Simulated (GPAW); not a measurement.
# Eigenchannels: Si chain with an S atom on top of one atom

The transmission of a Si chain with an S atom on top of one atom is taken apart here into eigenchannels, independent ways through the junction (PBE in GPAW, DZP basis). They are numbered by size at each energy, so that one number can stand for different waves at different energies. The atoms stand where they were built, without relaxation. Both spins are treated alike.

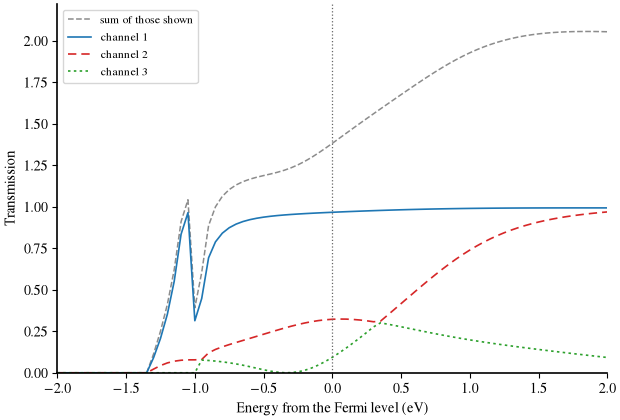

At the Fermi level channel 1, channel 2 and channel 3 pass 0.97, 0.32 and 0.09 of an electron wave for each spin; at low temperature one of them carries about 70 % of the current. In this window channel 2 passes more than a tenth only from −0.90 eV on. The leads are straight, evenly spaced chains, which a free chain of such atoms needn't be.

Values given without a source come from calculations.

Measured cost: 27 s on 1 thread of Arm Neoverse V2, shared host (GPAW, transmission, PBE, LCAO, Si11S, 12 atoms, k-mesh 1×1×3, basis dzp, transverse mesh 1×1).
